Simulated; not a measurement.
# Ta2Ni: a trial structure relaxed, part 3 of 4

Where does Ta2Ni go from the start given, AlB2 type (P6/mmm, No. 191)?

DFT PBE, scalar-relativistic, plane waves, PAW. The steps go on from the part before.

## Step 4: Rough relaxation on the coarse mesh (candidate A)

File input.yaml:

```yaml
crystal:
  lattice:
    - [4.5493235182, 0.0, 0.0]
    - [-2.2746617591, 3.9398297368, 0.0]
    - [0.0, 0.0, 2.7339496871]
  atoms:
    - { symbol: Ta, position: [0.3333333333, 0.6666666667, 0.5] }
    - { symbol: Ta, position: [0.6666666667, 0.3333333333, 0.5] }
    - { symbol: Ni, position: [0.0, 0.0, 0.0] }
basis:
  ecutwfc: 420
kpoints:
  mp_grid: { grid: [6, 6, 6] }
hamiltonian:
  xc: pbe
scf:
  occupations: { method: gaussian, width: 0.1 }
  lower_state_search: "off"
output:
  forces: true
  stress: true
  eigenvalues: true
relax:
  adjacent_minimum: "off"
  f_tol: 0.04
  max_steps: 70
  cell: { stress_tol: 0.4 }
```

Started as:

```
$ dft run input.yaml --threads 1 --pin off --max-ram 2560MiB --backend cpu --events-out ev --progress --plain --runs-dir out
```

What it wrote:

```text
Warning: RAYON_NUM_THREADS=1 ignored (pool sized by the plan → 1); use --threads N
Engine: dft, x86_64-unknown-linux-gnu
Pseudopotentials: kind: paw
Pseudopotential: Ta, paw, valence charge 13, recommended cutoff 420 eV (normal), Ta.paw
Pseudopotential: Ni, paw, valence charge 18, recommended cutoff 420 eV (normal), Ni.paw
Functional definition: PBE
  parameter kappa = 0.804
  parameter beta = 0.06672455060314922
  exchange = pbe_x(kappa = kappa, mu = beta*pi^2/3)
  correlation = pbe_c(beta = beta)
Crystal: 3 atoms, lattice volume = 49.002 Å³
Basis set: ecut = 420 eV, 951 PW (Γ), exchange–correlation on 64×64×40 points (8 copies of the dense FFT grid, shifted against one another)
Bands: 27, of which v1, the nominal top of the filled ones, is band 22 counted from 1 (21 counted from 0)
Symmetry: 24 space group operations
Space group: P6/mmm (ITA 191), of the structure as read, at distance tolerance 3.7e-5 Å
k-points: 28 of 216
Non-local potential: Ta, projectors of the file, l = 0: 3, l = 1: 2, l = 2: 2, l = 3: 1
Non-local potential: Ni, projectors of the file, l = 0: 3, l = 1: 2, l = 2: 3, l = 3: 1
PAW form: soft (Blöchl's): semilocal exchange-correlation on the pseudo side does not see the compensation charge
PAW one-centre angular grid: Ta, 590 points (default); XC on 64 Gauss nodes
PAW one-centre angular grid: Ni, 590 points (default); XC on 64 Gauss nodes
Initial density: superposition of atomic densities (neutral atoms: chi_scale 0, normalization atom), corrected by the library's trained network
Initial wavefunctions: pseudopotential atomic-orbital guess
Functional: x = pbe(κ = 0.804, μ = 0.2195149727645171), c = pbe(β = 0.06672455060314922)
SCF iter   1: F=—  HF=-25702.748661 eV  |F-HF|=—  |Δ(HF+E_count)|=         —  Δρ=1.50e-2  dr2=8.15e-2  ethr=1.77e-3  ⟨swp⟩=4.6  Hψ=2627  notcnv=0
preconditioner: auto → none  [metal: Δε(μ)=0.076 eV  Ē_g=4.409 eV  σ=0.100 eV  W_gap=0.40  n_scr=8 (ndim 8)  ℏωp=23.7 eV  f_vac=0.000  D(μ)=4.20/eV (n_scr^D=56)  sad-step TF]
SCF iter   2: F=—  HF=-25702.746386 eV  |F-HF|=—  |Δ(HF+E_count)|=   2.27e-3  Δρ=1.07e-2  dr2=6.13e-2  ethr=1.85e-4  ⟨swp⟩=1.1  Hψ=982  notcnv=0
SCF iter   3: F=—  HF=-25702.743014 eV  |F-HF|=—  |Δ(HF+E_count)|=   3.37e-3  Δρ=2.71e-3  dr2=3.51e-3  ethr=1.39e-4  ⟨swp⟩=1.0  Hψ=752  notcnv=0
SCF iter   4: F=—  HF=-25702.742911 eV  |F-HF|=—  |Δ(HF+E_count)|=   1.03e-4  Δρ=3.70e-4  dr2=1.87e-5  ethr=7.97e-6  ⟨swp⟩=1.0  Hψ=753  notcnv=0
SCF iter   5: F=—  HF=-25702.742939 eV  |F-HF|=—  |Δ(HF+E_count)|=   2.76e-5  Δρ=2.31e-4  dr2=1.43e-5  ethr=4.24e-8  ⟨swp⟩=2.1  Hψ=1372  notcnv=0
SCF iter   6: F=-25702.742936 eV  HF=-25702.742936 eV  |F-HF|=1.63e-8  |Δ(HF+E_count)|=   2.86e-6  Δρ=1.38e-5  dr2=2.67e-8  ethr=2.27e-10  ⟨swp⟩=4.7  Hψ=3701  notcnv=0
SCF 1 converged in 6 iterations: F = -25702.742936 eV  dr2 = 2.67e-8
relax step   1: F+E_penalty+E_count = -25702.74293604 eV  Δ(F+E_penalty+E_count) = +0.000e0 eV  max|allowed force component| = 6.785e-17 eV/Å  Δτ_max = 0.0000 Å  P = -0.014 GPa  Ω = 49.002 Å³  (6 SCF iters, dr2 threshold 1.00e-7 eV, accepted)
Crystal: 3 atoms, lattice volume = 48.929 Å³
Basis set: ecut = 420 eV, 939 PW (Γ), exchange–correlation on 64×64×40 points (8 copies of the dense FFT grid, shifted against one another)
Initial density: handed on by an earlier stage of this run
Initial wavefunctions: those handed on with the density
iter 1 solved again at ethr=1.94e-4 eV; its pass at ethr=3.10e-3 eV (dr2=8.53e-2 eV) is discarded
SCF iter   1: F=—  HF=-25702.779111 eV  |F-HF|=—  |Δ(HF+E_count)|=         —  Δρ=1.30e-2  dr2=8.76e-2  ethr=1.94e-4  ⟨swp⟩=1.3  Hψ=3897  notcnv=0
preconditioner: auto → none  [metal: Δε(μ)=0.003 eV  Ē_g=4.397 eV  σ=0.100 eV  W_gap=0.02  n_scr=8 (ndim 8)  ℏωp=23.7 eV  f_vac=0.000  D(μ)=4.85/eV (n_scr^D=68)]
SCF iter   2: F=—  HF=-25702.758562 eV  |F-HF|=—  |Δ(HF+E_count)|=   2.05e-2  Δρ=2.70e-3  dr2=9.17e-4  ethr=1.94e-4  ⟨swp⟩=2.1  Hψ=1025  notcnv=0
SCF iter   3: F=—  HF=-25702.758451 eV  |F-HF|=—  |Δ(HF+E_count)|=   1.11e-4  Δρ=8.52e-4  dr2=1.33e-4  ethr=2.08e-6  ⟨swp⟩=2.1  Hψ=1214  notcnv=0
SCF iter   4: F=—  HF=-25702.758442 eV  |F-HF|=—  |Δ(HF+E_count)|=   8.90e-6  Δρ=5.06e-4  dr2=4.75e-5  ethr=3.03e-7  ⟨swp⟩=1.3  Hψ=848  notcnv=0
SCF iter   5: F=—  HF=-25702.758442 eV  |F-HF|=—  |Δ(HF+E_count)|=   5.17e-7  Δρ=1.17e-4  dr2=1.90e-6  ethr=1.08e-7  ⟨swp⟩=2.0  Hψ=910  notcnv=0
SCF iter   6: F=-25702.758442 eV  HF=-25702.758442 eV  |F-HF|=2.75e-8  |Δ(HF+E_count)|=   4.21e-8  Δρ=1.99e-5  dr2=5.80e-8  ethr=6.82e-10  ⟨swp⟩=7.0  Hψ=3774  notcnv=0
SCF 2 converged in 6 iterations: F = -25702.758442 eV  dr2 = 5.80e-8
relax step   2: F+E_penalty+E_count = -25702.75844184 eV  Δ(F+E_penalty+E_count) = -1.551e-2 eV  max|allowed force component| = 7.401e-17 eV/Å  Δτ_max = 0.0000 Å  P = +0.871 GPa  Ω = 48.929 Å³  energy of the carried Pulay correction = -1.178e-5 eV  (6 SCF iters, dr2 threshold 3.00e-7 eV, accepted)
Crystal: 3 atoms, lattice volume = 49.268 Å³
iter 1 solved again at ethr=5.79e-5 eV; its pass at ethr=3.10e-3 eV (dr2=2.55e-2 eV) is discarded
SCF iter   1: F=—  HF=-25702.768844 eV  |F-HF|=—  |Δ(HF+E_count)|=         —  Δρ=7.00e-3  dr2=2.50e-2  ethr=5.79e-5  ⟨swp⟩=2.0  Hψ=3714  notcnv=0
preconditioner: auto → none  [metal: Δε(μ)=0.064 eV  Ē_g=4.391 eV  σ=0.100 eV  W_gap=0.33  n_scr=8 (ndim 8)  ℏωp=23.7 eV  f_vac=0.000  D(μ)=4.20/eV (n_scr^D=56)]
SCF iter   2: F=—  HF=-25702.765361 eV  |F-HF|=—  |Δ(HF+E_count)|=   3.48e-3  Δρ=1.38e-3  dr2=7.35e-4  ethr=5.69e-5  ⟨swp⟩=1.0  Hψ=757  notcnv=0
SCF iter   3: F=—  HF=-25702.765276 eV  |F-HF|=—  |Δ(HF+E_count)|=   8.46e-5  Δρ=6.28e-4  dr2=1.89e-4  ethr=1.67e-6  ⟨swp⟩=2.1  Hψ=1165  notcnv=0
SCF iter   4: F=—  HF=-25702.765260 eV  |F-HF|=—  |Δ(HF+E_count)|=   1.57e-5  Δρ=6.92e-5  dr2=6.62e-7  ethr=4.30e-7  ⟨swp⟩=1.1  Hψ=758  notcnv=0
iter 5 did not close the SCF: its close was put off for the readings that it lacked (scf_convergence_deferred on its scf_iter line)
SCF iter   5: F=-25702.765261 eV  HF=-25702.765261 eV  |F-HF|=4.74e-8  |Δ(HF+E_count)|=   5.85e-7  Δρ=2.26e-5  dr2=6.46e-8  ethr=1.50e-9  ⟨swp⟩=2.0  Hψ=1183  notcnv=0
SCF iter   6: F=-25702.765261 eV  HF=-25702.765261 eV  |F-HF|=1.19e-8  |Δ(HF+E_count)|=   7.60e-8  Δρ=6.56e-6  dr2=1.25e-8  ethr=1.47e-10  ⟨swp⟩=3.1  Hψ=2724  notcnv=0
SCF 3 converged in 6 iterations: F = -25702.765261 eV  dr2 = 1.25e-8
relax step   3: F+E_penalty+E_count = -25702.76526086 eV  Δ(F+E_penalty+E_count) = -6.819e-3 eV  max|allowed force component| = 1.110e-16 eV/Å  Δτ_max = 0.0000 Å  P = -0.611 GPa  Ω = 49.268 Å³  energy of the carried Pulay correction = -1.163e-4 eV  (6 SCF iters, dr2 threshold 3.00e-7 eV, accepted)
Crystal: 3 atoms, lattice volume = 49.079 Å³
iter 1 solved again at ethr=5.12e-6 eV; its pass at ethr=3.10e-3 eV (dr2=2.25e-3 eV) is discarded
SCF iter   1: F=—  HF=-25702.765799 eV  |F-HF|=—  |Δ(HF+E_count)|=         —  Δρ=2.11e-3  dr2=2.15e-3  ethr=5.12e-6  ⟨swp⟩=1.5  Hψ=3030  notcnv=0
preconditioner: auto → none  [metal: Δε(μ)=0.027 eV  Ē_g=4.387 eV  σ=0.100 eV  W_gap=0.15  n_scr=8 (ndim 8)  ℏωp=23.7 eV  f_vac=0.000  D(μ)=4.39/eV (n_scr^D=56)]
SCF iter   2: F=—  HF=-25702.765706 eV  |F-HF|=—  |Δ(HF+E_count)|=   9.25e-5  Δρ=6.95e-4  dr2=2.64e-4  ethr=4.88e-6  ⟨swp⟩=1.0  Hψ=756  notcnv=0
SCF iter   3: F=—  HF=-25702.765685 eV  |F-HF|=—  |Δ(HF+E_count)|=   2.16e-5  Δρ=1.79e-4  dr2=1.48e-5  ethr=6.01e-7  ⟨swp⟩=1.0  Hψ=756  notcnv=0
iter 4 did not close the SCF: its close was put off for the readings that it lacked (scf_convergence_deferred on its scf_iter line)
SCF iter   4: F=-25702.765684 eV  HF=-25702.765684 eV  |F-HF|=8.86e-8  |Δ(HF+E_count)|=   4.70e-7  Δρ=3.07e-5  dr2=1.15e-7  ethr=3.37e-8  ⟨swp⟩=1.1  Hψ=760  notcnv=0
iter 5 did not close the SCF: its close was put off for the readings that it lacked (scf_convergence_deferred on its scf_iter line)
SCF iter   5: F=-25702.765684 eV  HF=-25702.765684 eV  |F-HF|=5.30e-9  |Δ(HF+E_count)|=   1.11e-7  Δρ=3.17e-6  dr2=4.91e-9  ethr=2.60e-10  ⟨swp⟩=2.1  Hψ=1302  notcnv=0
SCF iter   6: F=-25702.765684 eV  HF=-25702.765684 eV  |F-HF|=6.11e-10  |Δ(HF+E_count)|=   2.25e-9  Δρ=1.57e-6  dr2=7.01e-10  ethr=1.11e-11  ⟨swp⟩=2.0  Hψ=2444  notcnv=0
SCF 4 converged in 6 iterations: F = -25702.765684 eV  dr2 = 7.01e-10
relax step   4: F+E_penalty+E_count = -25702.76568421 eV  Δ(F+E_penalty+E_count) = -4.233e-4 eV  max|allowed force component| = 1.110e-16 eV/Å  Δτ_max = 0.0000 Å  P = +0.041 GPa  Ω = 49.079 Å³  energy of the carried Pulay correction = -5.118e-5 eV  (6 SCF iters, dr2 threshold 3.00e-7 eV, accepted)
Basis set: ecut = 420 eV, 951 PW (Γ), exchange–correlation on 64×64×36 points (8 copies of the dense FFT grid, shifted against one another)
Initial wavefunctions: pseudopotential atomic-orbital guess (no wavefunctions were taken with the density)
iter 1 solved again at ethr=7.45e-8 eV; its pass at ethr=3.10e-3 eV (dr2=3.28e-5 eV) is discarded
SCF iter   1: F=—  HF=-25702.765692 eV  |F-HF|=—  |Δ(HF+E_count)|=         —  Δρ=2.87e-4  dr2=8.89e-7  ethr=7.45e-8  ⟨swp⟩=3.1  Hψ=4887  notcnv=0
preconditioner: auto → none  [metal: Δε(μ)=0.024 eV  Ē_g=4.391 eV  σ=0.100 eV  W_gap=0.14  n_scr=8 (ndim 8)  ℏωp=23.7 eV  f_vac=0.000  D(μ)=4.33/eV (n_scr^D=56)]
SCF iter   2: F=—  HF=-25702.765729 eV  |F-HF|=—  |Δ(HF+E_count)|=   3.69e-5  Δρ=1.43e-4  dr2=2.33e-7  ethr=2.02e-9  ⟨swp⟩=1.5  Hψ=790  notcnv=0
SCF iter   3: F=—  HF=-25702.765751 eV  |F-HF|=—  |Δ(HF+E_count)|=   2.21e-5  Δρ=1.27e-5  dr2=3.67e-8  ethr=5.30e-10  ⟨swp⟩=2.4  Hψ=976  notcnv=0
iter 4 did not close the SCF: its close was put off for the readings that it lacked (scf_convergence_deferred on its scf_iter line)
SCF iter   4: F=-25702.765751 eV  HF=-25702.765751 eV  |F-HF|=1.31e-10  |Δ(HF+E_count)|=   2.08e-8  Δρ=1.39e-6  dr2=5.02e-10  ethr=8.35e-11  ⟨swp⟩=2.0  Hψ=997  notcnv=0
iter 5 did not close the SCF: its close was put off for the readings that it lacked (scf_convergence_deferred on its scf_iter line)
SCF iter   5: F=-25702.765751 eV  HF=-25702.765751 eV  |F-HF|=2.18e-11  |Δ(HF+E_count)|=  2.40e-10  Δρ=4.41e-7  dr2=5.19e-11  ethr=1.14e-12  ⟨swp⟩=1.7  Hψ=854  notcnv=0
SCF iter   6: F=-25702.765751 eV  HF=-25702.765751 eV  |F-HF|=3.64e-12  |Δ(HF+E_count)|=  1.46e-11  Δρ=6.51e-8  dr2=4.60e-13  ethr=1.00e-12  ⟨swp⟩=2.0  Hψ=2232  notcnv=0
SCF 5 converged in 6 iterations: F = -25702.765751 eV  dr2 = 4.60e-13
relax step   5: F+E_penalty+E_count = -25702.76575136 eV  Δ(F+E_penalty+E_count) = -6.715e-5 eV  max|allowed force component| = 9.252e-17 eV/Å  Δτ_max = 0.0000 Å  P = +0.043 GPa  Ω = 49.079 Å³  stress off target by 4.49e-2 GPa  SCF on the basis re-selected at this cell (its energy is not comparable with the rows above)  (6 SCF iters)
basis re-selected at this cell: Δ(F+E_penalty+E_count) = -6.715e-5 eV, ΔP = +0.002 GPa vs the last step (what re-selecting the basis moved, of the pressure what is left beyond the Pulay correction that the steps carried, after the strain that the cell walked since its last selection, with what the two solves' SCF thresholds leave and, on support functions, any second-order correction that the steps lacked; it is no measure of the basis error at this ecutwfc). The dense FFT grid was sized anew with the basis: this SCF ran on 32×32×18 points, the steps before it on 32×32×20, so part of this shift can come from that change (see relax.cell in the input reference). This SCF's stress stands 4.49e-2 GPa from its target on what of the cell is left free (relax.cell.stress_tol is 4.00e-1 GPa) and its largest allowed force component is 9.25e-17 eV/Å (relax.f_tol is 4.00e-2 eV/Å): within both
SCF converged after 6 iterations
Free energy (F): -25702.765751 eV
Harris-Foulkes:  -25702.765751 eV  (|F-HF|=3.64e-12)
Internal energy: -25702.744092 eV  (E = F + TS)
E sigma→0 (E₀):  -25702.754922 eV
Entropy (-TS):   -0.021659 eV (-7.220 meV/atom)
Fermi energy:    17.704271 eV
--- Per-component energies (eV) ---
  E_band       = -525.605554
  E_kinetic    = 1013.926419
  E_local      = -5250.226517  (includes V_loc(G=0)·N_el)
  E_nonlocal   = 668.419065
  E_hartree    = 2156.019107
  E_xc         = -520.575959
  E_vxc        = -515.931255  (∫ρ·V_xc dr)
  E_paw        = -18424.669899  (= ΣΔE_a)
  E_vpaw       = -753.832222  (= ΣTr[D̂ρ^β])
  E_aug_tail   = 0.000759  (compensation charges beyond the density's cutoff)
  E_ewald      = -5345.637067
  E_smearing   = -0.021659  (= −TS)
  E_closure    = 0.000000  (closes the sum)
  Σ components = -25702.765751   (vs F -25702.765751, Δ=0.00e0)
--- Forces (eV/Å), atoms counted from 1 ---
  atom   1  Ta     0.00000000     0.00000000     0.00000000
  atom   2  Ta    -0.00000000    -0.00000000     0.00000000
  atom   3  Ni     0.00000000     0.00000000     0.00000000
  max |Σ_I F_I| component: 1.85e-17 eV/Å
--- Stress (GPa, compression-positive) ---
        0.042030       0.000000       0.000000
        0.000000       0.042030       0.000000
        0.000000       0.000000       0.044883
  P = ⅓ Tr σ = 0.0430 GPa (0.430 kbar)
--- Band table (eV; the first three rows and the last of 28) ---
  k-point 0: bands = ["-85.2443", "-49.7150", "-49.5253", "-45.6428", "-45.6136", "-45.6136", "-16.7741", "-16.7741", "-15.7479", "-15.7479", "-15.5716", "-15.3546", "9.6714", "14.2480", "15.8535", "15.8535", "15.9114", "15.9114", "15.9131", "16.1905", "16.7155", "16.7155", "17.9811", "17.9811", "20.9991", "20.9991", "22.8739"]
  k-point 1: bands = ["-85.2433", "-49.6875", "-49.4988", "-45.6548", "-45.6125", "-45.6125", "-16.7283", "-16.7283", "-15.9530", "-15.7129", "-15.7129", "-15.7032", "10.4616", "15.0087", "15.5417", "15.5417", "15.5587", "15.5587", "16.8269", "17.2259", "17.2259", "17.6316", "17.9442", "17.9442", "19.7009", "19.7009", "22.1527"]
  k-point 2: bands = ["-85.2414", "-49.6322", "-49.4458", "-45.6790", "-45.6104", "-45.6104", "-16.6627", "-16.6352", "-16.6352", "-16.3570", "-15.6421", "-15.6421", "12.3134", "14.5879", "14.5879", "15.1866", "15.1866", "15.8548", "17.6557", "17.6557", "17.8008", "17.8008", "18.3697", "19.2149", "19.2149", "20.4501", "20.4501"]
  k-point 27: bands = ["-85.2405", "-49.5124", "-49.5124", "-45.6912", "-45.6093", "-45.6093", "-16.8310", "-16.8310", "-16.7102", "-16.1041", "-16.1041", "-15.4674", "13.0092", "15.1899", "15.1899", "15.3349", "15.3349", "15.5152", "16.2909", "16.2909", "17.4098", "17.5268", "17.5268", "20.1681", "20.5967", "22.3134", "22.3134"]
--- Relaxed structure (4 steps of the walk, 4 accepted, 1 SCFs on fresh bases) ---
  F+E_penalty+E_count = -25702.76575136 eV   max|allowed force component| = 9.252e-17 eV/Å   (the final SCF, on the basis selected at the relaxed cell)
  cell:  # Å, volume = 49.0790 Å³
    - [4.595106931685137, -9.976337541651918e-36, 0.0]
    - [-2.2975534658425687, 3.979479335945294, 0.0]
    - [0.0, 0.0, 2.683947747553778]
  atoms:
    - { symbol: Ta, position: [0.3333333333333333, 0.6666666666666666, 0.5] }
    - { symbol: Ta, position: [0.6666666666666666, 0.3333333333333333, 0.5] }
    - { symbol: Ni, position: [5.246975903017585e-35, 1.0863018472314232e-35, 0.0] }
```

It took 12 s on 1 thread of Intel Xeon Platinum 8488C (Sapphire Rapids), shared host; peak memory 0.39 GiB.

The steps of the relaxation:

| step | E - E(step 1) (eV/cell) | largest force component (eV/Å) | pressure (GPa) | volume (Å³) |
| --- | --- | --- | --- | --- |
| 1 | 0.0000 | 0.0000 | -0.01 | 49.00 |
| 2 | -0.0155 | 0.0000 | 0.87 | 48.93 |
| 3 | -0.0223 | 0.0000 | -0.61 | 49.27 |
| 4 | -0.0227 | 0.0000 | 0.04 | 49.08 |
| 5 | -0.0228 | 0.0000 | 0.04 | 49.08 |

Step 1 is the start. Step 5 repeats the geometry before it on a plane-wave basis chosen anew for that cell, so its energy need not be comparable with the rows above.

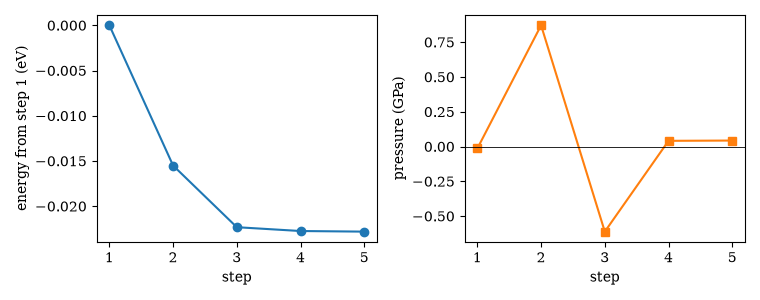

Energy and pressure along the relaxation.

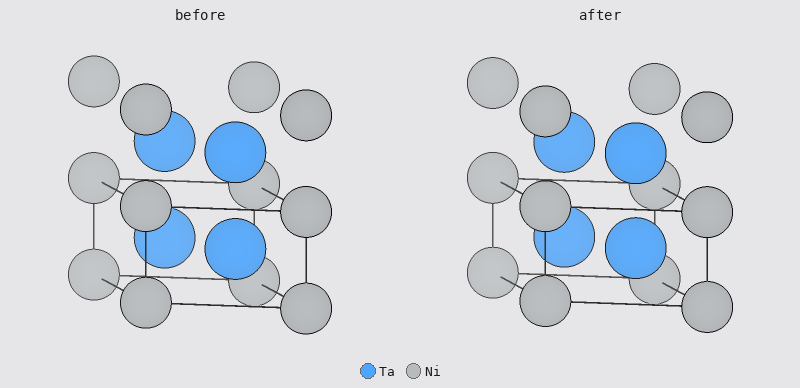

The structure before (left) and after (right) the relaxation, drawn at the same scale. The change is too small to see at this scale.

|  | before | after | change |
| --- | --- | --- | --- |
| a (Å) | 4.549 | 4.595 | +1.0 % |
| b (Å) | 4.549 | 4.595 | +1.0 % |
| c (Å) | 2.734 | 2.684 | -1.8 % |
| volume (Å³/atom) | 16.33 | 16.36 | +0.2 % |
| shortest distance (Å) | 2.627 | 2.653 | +1.0 % |
| space group (0.01 Å) | P6/mmm | P6/mmm | same |

Forces and stress were held to the start's 24 operations: a distortion of lower symmetry was not tested.

(Continued in part 4 of 4.)
